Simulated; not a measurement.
**Band-structure calculation of VGe**

- system: VGe (F-43m, 2 atoms in the cell)
- method: DFT, PBE, all-electron LAPW, scalar-relativistic, no spin polarisation

Its volume is 0.40 times that of the source entry. It belongs to a series of runs on one base structure; here: volume scaled by 0.4, LAPW. Figures and captions count atoms from 1; the log counts them from 0 in places.

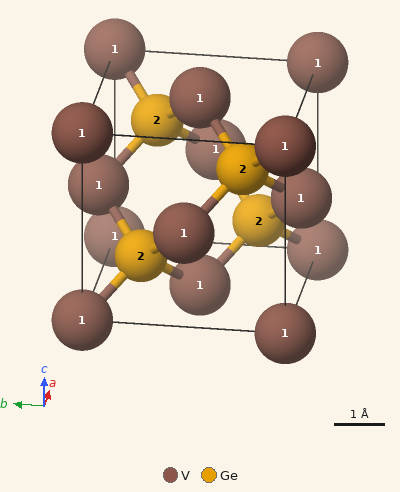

*The structure as given in the input (ball-and-stick view of the cell 4 times as large as that of the calculation, set on its symmetry axes, seen at an oblique angle; atoms are numbered from 1 in the order of the input). An atom can appear more than once, as a periodic image.*

Near neighbours in the periodic cell (some may lie outside the picture): V has 4 Ge at 1.79 Å; Ge has 4 V at 1.79 Å.

Input:
```yaml
crystal:
  lattice:
    - [0.0, 2.0680544125, 2.0680544125]
    - [2.0680544125, 0.0, 2.0680544125]
    - [2.0680544125, 2.0680544125, 0.0]
  atoms:
    - { symbol: V, position: [0.0, 0.0, 0.0] }
    - { symbol: Ge, position: [0.25, 0.25, 0.25] }
kpoints:
  mp_grid: { grid: [13, 13, 13] }
  band_path:
    path:
      - [0.0, 0.0, 0.0]
      - [-0.5, -0.5, 0.0]
      - [-0.375, -0.375, 0.25]
      - [-0.375, 0.0, 0.375]
      - [0.0, 0.0, 0.0]
      - [0.0, 0.0, 0.5]
      - [-0.5, -0.25, 0.25]
      - [-0.5, -0.5, 0.0]
    npoints: 8
scf:
  occupations: { method: fermi_dirac, width: 0.05 }
hamiltonian:
  xc: pbe
  pseudopotentials: { kind: all_electron, lapw: { basis_error: 0.001 } }
output:
  forces: true
  stress: true
  eigenvalues: true
  populations: true
  dos: { projected: true, de: 0.2, e_range: [-14, 8] }
```

Machine: 1 thread of Arm Neoverse V1, 112 GiB of memory available, shared host.

Launch command:
```bash
dft run input.yaml --threads 1 --pin off --max-ram 2048MiB --backend cpu --events-out ev --progress --plain --runs-dir out
```

The program's output:
```
V: projections on atomic orbitals take those of the free atom 1s2 2s2 2p6 3s2 3p6 3d3 4s2, of charge +0.00 (hamiltonian.pseudopotentials.projection_atoms)
Ge: projections on atomic orbitals take those of the free atom 1s2 2s2 2p6 3s2 3p6 3d10 4s2 4p2, of charge +0.00 (hamiltonian.pseudopotentials.projection_atoms)
LAPW: plane waves up to 12.786 Å⁻¹, error target 1.0e-3 eV per atom; small_component_spin mean_spin; V in spheres of 0.866 Å, 21 of its electrons in bands, Dirac shells []; Ge in spheres of 0.925 Å, 22 of its electrons in bands, Dirac shells [] (how accurate: hamiltonian.pseudopotentials.lapw.basis_error, Limitations)
Engine: dft, aarch64-unknown-linux-gnu
Pseudopotentials: kind: all_electron
Pseudopotential: V, LAPW, valence charge 21, lapw/all_electron/scalar/gaussian/V, Koelling and Harmon's equation, gaussian nucleus
Pseudopotential: Ge, LAPW, valence charge 22, lapw/all_electron/scalar/gaussian/Ge, Koelling and Harmon's equation, gaussian nucleus
Functional definition: PBE
  parameter kappa = 0.804
  parameter beta = 0.06672455060314922
  exchange = pbe_x(kappa = kappa, mu = beta*pi^2/3)
  correlation = pbe_c(beta = beta)
Crystal: 2 atoms, lattice volume = 17.690 Å³
Basis set: ecut = 622.9059797605656 eV, 609 PW (Γ), exchange–correlation at level 2
Bands: 26, of which v1, the nominal top of the filled ones, is band 22 counted from 1 (21 counted from 0)
Symmetry: 24 space group operations
Space group: F-43m (ITA 216), of the structure as read, at distance tolerance 2.6e-5 Å
k-points: 84 of 2197 (time reversal used)
Non-local potential: V, projectors of the file, none
Non-local potential: Ge, projectors of the file, none
Initial density: superposition of atomic densities (chi_scale 0.1, normalization cell, long waves kept (reshape's long-wave potential 0.00 eV rms))
Initial wavefunctions: plane waves of lowest kinetic energy (no species holds an atomic orbital)
Functional: x = pbe(κ = 0.804, μ = 0.2195149727645171), c = pbe(β = 0.06672455060314922)
iter 1 solved again at ethr=4.02e-3 eV; its pass at ethr=1.00e-1 eV (dr2=1.73e0 eV) is discarded
SCF iter   1: F=—  HF=-82931.450983 eV  |F-HF|=—  |Δ(HF+E_count)|=         —  Δρ=9.59e-2  dr2=1.73e0  ethr=4.02e-3  ⟨swp⟩=2.0  Hψ=14337  notcnv=0
preconditioner: auto → Kerker (q_TF=auto, 3.164 Å⁻¹)  [metal: Δε(μ)=0.006 eV  Ē_g=25.932 eV  σ=0.050 eV  W_gap=0.03  n_scr=14 (ndim 8)  ℏωp=44.1 eV  f_vac=0.000  D(μ)=1.51/eV (n_scr^D=14)]
iter 2 solved again at ethr=2.72e-4 eV; its pass at ethr=4.02e-3 eV (dr2=1.17e-1 eV) is discarded
SCF iter   2: F=—  HF=-82930.895301 eV  |F-HF|=—  |Δ(HF+E_count)|=   5.56e-1  Δρ=2.98e-2  dr2=1.17e-1  ethr=2.72e-4  ⟨swp⟩=2.0  Hψ=11586  notcnv=0  defer=1
SCF iter   3: F=—  HF=-82930.835163 eV  |F-HF|=—  |Δ(HF+E_count)|=   6.01e-2  Δρ=2.74e-2  dr2=1.45e-1  ethr=2.72e-4  ⟨swp⟩=2.5  Hψ=6788  notcnv=0
SCF iter   4: F=—  HF=-82930.798966 eV  |F-HF|=—  |Δ(HF+E_count)|=         —  Δρ=7.22e-3  dr2=9.47e-3  ethr=2.72e-4  ⟨swp⟩=2.3  Hψ=6482  notcnv=0
the basis was enlarged: its passes take 163.0 KiB over the memory plan, 1 of 1 planned eigensolver slots
SCF iter   5: F=—  HF=-82930.794524 eV  |F-HF|=—  |Δ(HF+E_count)|=   4.44e-3  Δρ=1.73e-3  dr2=4.08e-4  ethr=2.20e-5  ⟨swp⟩=2.0  Hψ=6272  notcnv=0
SCF iter   6: F=—  HF=-82930.794248 eV  |F-HF|=—  |Δ(HF+E_count)|=   2.75e-4  Δρ=9.53e-4  dr2=1.29e-4  ethr=9.49e-7  ⟨swp⟩=2.3  Hψ=6332  notcnv=0
SCF iter   7: F=—  HF=-82930.794224 eV  |F-HF|=—  |Δ(HF+E_count)|=   2.41e-5  Δρ=2.97e-4  dr2=1.38e-5  ethr=3.00e-7  ⟨swp⟩=2.3  Hψ=6292  notcnv=0
SCF iter   8: F=—  HF=-82930.794219 eV  |F-HF|=—  |Δ(HF+E_count)|=   4.94e-6  Δρ=5.33e-5  dr2=5.20e-7  ethr=3.20e-8  ⟨swp⟩=2.5  Hψ=6405  notcnv=0
SCF iter   9: F=-82930.794219 eV  HF=-82930.794219 eV  |F-HF|=1.13e-8  |Δ(HF+E_count)|=   2.60e-7  Δρ=9.95e-6  dr2=1.47e-8  ethr=1.21e-9  ⟨swp⟩=2.0  Hψ=6259  notcnv=0
SCF 1 converged in 9 iterations: F = -82930.794219 eV  dr2 = 1.47e-8
NSCF: frozen V_eff on 57 k-points
SCF converged after 9 iterations
Free energy (F): -82930.794219 eV
Harris-Foulkes:  -82930.794219 eV  (|F-HF|=1.13e-8)
Internal energy: -82930.780846 eV  (E = F + TS)
E sigma→0 (E₀):  -82930.787533 eV
Entropy (-TS):   -0.013373 eV (-6.686 meV/atom)
Fermi energy:    28.337440 eV
--- Per-component energies (eV) ---
  E_band       = -4604.758069
  E_kinetic    = 84533.937221
  E_xc         = -3430.185102
  E_electrostatic = -164034.532965  (all electrons and nuclei)
  E_smearing   = -0.013373  (= −TS)
  E_closure    = 0.000000  (closes the sum)
  E_atoms      = -82935.483489  (free atoms, spherical and without spin; not in F)
  Σ components = -82930.794219   (vs F -82930.794219, Δ=0.00e0)
  Basis errors (estimates in eV, not in F): energy 4.5e-4 per atom: plane waves 4.1e-4 (2.4e-4 summed), levels above the bands 6.0e-90, relativity 5.4e-8, radial functions 4.0e-5, core shells 1.8e-8; eigenvalues (radial functions only) 1.2e-6; not estimated: angular momenta, meshes, grids; target (lapw.basis_error) 1.0e-3; muffin-tin radii V 0.866 Å, Ge 0.925 Å
--- Forces (eV/Å), atoms counted from 1 ---
  atom   1  V      0.00000000    -0.00000000    -0.00000000
  atom   2  Ge    -0.00000000     0.00000000     0.00000000
  max |Σ_I F_I| component: 4.76e-16 eV/Å
--- Stress (GPa, compression-positive) ---
      399.983209       0.000000       0.000000
        0.000000     399.983209       0.000000
        0.000000       0.000000     399.983209
  P = ⅓ Tr σ = 399.9832 GPa (3999.832 kbar)
--- Band table (eV; the first three rows and the last of 84) ---
  k-point 0: bands = ["-565.6508", "-466.1539", "-466.1539", "-466.1539", "-136.8153", "-83.9932", "-83.9932", "-83.9932", "-35.4986", "-9.9094", "-9.9094", "-9.9094", "1.9555", "1.9555", "2.4918", "2.4918", "2.4918", "14.2299", "24.4346", "24.4346", "24.4346", "28.4825", "28.4825", "40.9241", "40.9241", "40.9241"]
  k-point 1: bands = ["-565.6508", "-466.1539", "-466.1539", "-466.1539", "-136.8153", "-83.9934", "-83.9932", "-83.9932", "-35.4930", "-9.9308", "-9.9086", "-9.9086", "1.9530", "1.9530", "2.4620", "2.4865", "2.4865", "14.4212", "24.2821", "24.5154", "24.5154", "28.4054", "28.4054", "40.0273", "41.0932", "41.0932"]
  k-point 2: bands = ["-565.6508", "-466.1539", "-466.1539", "-466.1539", "-136.8152", "-83.9941", "-83.9933", "-83.9933", "-35.4775", "-9.9892", "-9.9064", "-9.9064", "1.9485", "1.9485", "2.3790", "2.4695", "2.4695", "14.9750", "23.8789", "24.7170", "24.7170", "28.2534", "28.2534", "38.2453", "41.1549", "41.4297"]
  k-point 83: bands = ["-565.6508", "-466.1539", "-466.1539", "-466.1539", "-136.8150", "-83.9968", "-83.9953", "-83.9946", "-35.3698", "-10.1311", "-10.0813", "-9.9203", "1.8490", "1.9440", "2.0761", "2.1028", "2.3288", "20.5230", "21.6391", "24.9145", "26.0319", "28.9878", "29.9604", "31.7216", "32.2632", "34.5566"]
--- Löwdin populations: 2 sites ---
  site symbol       q [e]
     0      V     23.3750
     1     Ge     31.5082
  spilling = 0.002125 (of n_electrons = 55.000000)
```

File dos.tsv:
```
# E-E_F[eV]	g_bin_mean(E)[states/eV]	N(E)
# format = dft-dos/2
# fermi_ev = 28.337440
# fermi_mp_grid = 13 13 13
# fermi_mp_shift = 0 0 0
# tetrahedron_fermi_ev = 28.331263
# g_bin_mean(E): the states in a bin one row spacing wide, centred on E, divided by that spacing. States that the method places at a single energy (under output.dos.method: tetrahedron, those of a tetrahedron whose four corners have one energy) are counted whole in the row whose bin holds that energy (on the edge of two bins, in the lower row). The sum of g_bin_mean over a run of rows, times the row spacing, is the number of states from half a spacing under the first of them to half a spacing over the last (a plain sum, not the trapezoid rule).
-14.000000	1.703214e-2	3.400049e1
-13.800000	4.341984e-2	3.400732e1
-13.600000	6.314549e-2	3.401790e1
-13.400000	7.632472e-2	3.403211e1
-13.200000	8.909406e-2	3.404854e1
-13.000000	1.034666e-1	3.406780e1
-12.800000	1.149897e-1	3.408971e1
-12.600000	1.264544e-1	3.411384e1
-12.400000	1.392209e-1	3.414037e1
-12.200000	1.527487e-1	3.416957e1
-12.000000	1.653373e-1	3.420139e1
-11.800000	1.788915e-1	3.423579e1
-11.600000	1.933419e-1	3.427298e1
-11.400000	2.088779e-1	3.431318e1
-11.200000	2.256930e-1	3.435659e1
-11.000000	2.446285e-1	3.440357e1
-10.800000	2.657041e-1	3.445455e1
-10.600000	2.888327e-1	3.450995e1
-10.400000	3.146777e-1	3.457023e1
-10.200000	3.478859e-1	3.463615e1
-10.000000	3.944030e-1	3.471001e1
-9.800000	4.681368e-1	3.479504e1
-9.600000	5.509405e-1	3.489973e1
-9.400000	5.745259e-1	3.501119e1
-9.200000	5.853373e-1	3.512780e1
-9.000000	5.934380e-1	3.524594e1
-8.800000	5.962894e-1	3.536473e1
-8.600000	6.196389e-1	3.548574e1
-8.400000	6.389490e-1	3.561209e1
-8.200000	6.623214e-1	3.574131e1
-8.000000	6.804914e-1	3.588009e1
-7.800000	2.770963e-1	3.599206e1
-7.600000	9.979433e-2	3.600578e1
-7.400000	2.181509e-1	3.604078e1
-7.200000	2.883477e-1	3.609033e1
-7.000000	4.214973e-1	3.615939e1
-6.800000	6.222037e-1	3.626184e1
-6.600000	8.465172e-1	3.640970e1
-6.400000	1.076932e0	3.659997e1
-6.200000	1.868967e0	3.692637e1
-6.000000	1.187260e0	3.721880e1
-5.800000	9.121727e-1	3.742165e1
-5.600000	7.333131e-1	3.758798e1
-5.400000	5.247425e-1	3.771200e1
-5.200000	3.721780e-1	3.780000e1
-5.000000	2.688656e-1	3.786332e1
-4.800000	2.058934e-1	3.791061e1
-4.600000	1.614058e-1	3.794556e1
-4.400000	4.670304e-1	3.800105e1
-4.200000	9.837434e-1	3.813507e1
-4.000000	1.514917e0	3.839770e1
-3.800000	1.857670e0	3.873182e1
-3.600000	2.321828e0	3.913578e1
-3.400000	2.106344e0	3.962493e1
-3.200000	1.759443e0	3.999545e1
-3.000000	1.537105e0	4.032714e1
-2.800000	1.337503e0	4.060816e1
-2.600000	1.014544e0	4.085123e1
-2.400000	8.101218e-1	4.102498e1
-2.200000	8.544552e-1	4.118771e1
-2.000000	1.118183e0	4.138648e1
-1.800000	7.687758e-1	4.158678e1
-1.600000	5.360024e-1	4.170862e1
-1.400000	4.603704e-1	4.180658e1
-1.200000	4.541790e-1	4.189589e1
-1.000000	5.519561e-1	4.199427e1
-0.800000	8.108477e-1	4.212146e1
-0.600000	1.129494e0	4.232420e1
-0.400000	1.112771e0	4.255345e1
-0.200000	1.122789e0	4.277585e1
0.000000	1.388316e0	4.300802e1
0.200000	2.127921e0	4.338954e1
0.400000	1.877660e0	4.378365e1
0.600000	1.697945e0	4.414273e1
0.800000	1.320908e0	4.444228e1
1.000000	1.852057e0	4.472054e1
1.200000	2.055096e0	4.515298e1
1.400000	1.985291e0	4.555816e1
1.600000	1.210888e0	4.588514e1
1.800000	4.426803e-2	4.600000e1
2.000000	0.000000e0	4.600000e1
2.200000	0.000000e0	4.600000e1
2.400000	0.000000e0	4.600000e1
2.600000	2.075665e-5	4.600000e1
2.800000	3.661417e-1	4.601728e1
3.000000	1.149088e0	4.618364e1
3.200000	1.191418e0	4.642443e1
3.400000	8.962330e-1	4.664293e1
3.600000	6.189519e-1	4.678460e1
3.800000	6.173972e-1	4.690826e1
4.000000	6.468046e-1	4.703132e1
4.200000	5.924205e-1	4.715935e1
4.400000	5.609739e-1	4.727097e1
4.600000	5.795222e-1	4.738591e1
4.800000	6.009839e-1	4.750382e1
5.000000	5.874603e-1	4.762293e1
5.200000	5.981639e-1	4.774087e1
5.400000	5.636425e-1	4.785889e1
5.600000	5.473933e-1	4.796654e1
5.800000	6.443762e-1	4.808350e1
6.000000	7.008753e-1	4.822047e1
6.200000	8.293502e-1	4.837761e1
6.400000	7.697494e-1	4.853531e1
6.600000	7.558261e-1	4.868833e1
6.800000	7.218764e-1	4.883642e1
7.000000	7.050588e-1	4.897846e1
7.200000	6.979216e-1	4.911867e1
7.400000	6.963596e-1	4.925793e1
7.600000	6.889897e-1	4.939684e1
7.800000	6.791111e-1	4.953350e1
8.000000	6.714555e-1	4.966858e1
8.200000	6.593808e-1	4.980173e1
```

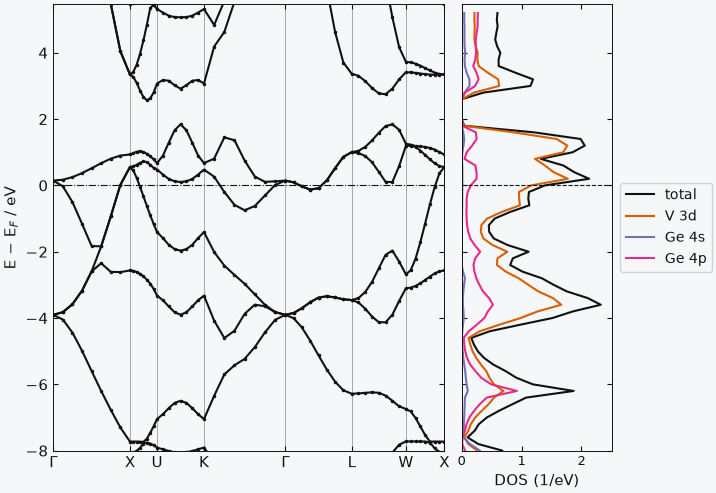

*Band structure along Γ–X–U–K–Γ–L–W–X and density of states (projected on atomic shells), with energies from the Fermi level.*

Bands cross the Fermi level: a metal at this level of theory.

Key numbers:

| quantity | value |
| --- | --- |
| outcome | converged |
| space group (tolerance 0.01 Å) | F-43m (216) |
| electrons in bands (core shells apart) | 43 |
| free energy | −82930.7942 eV |
| Fermi energy | 28.337 eV |
| pressure | 399.98 GPa |
| electronic character | metal |
| largest force (length of the vector) | under 0.001 eV/Å |
| wall time | 68 s |
| peak memory | 0.46 GiB |

The run has no spin polarisation, so a magnetic state may lie lower. The cell is under a pressure of 400 GPa at this level, so it is not at its equilibrium volume.
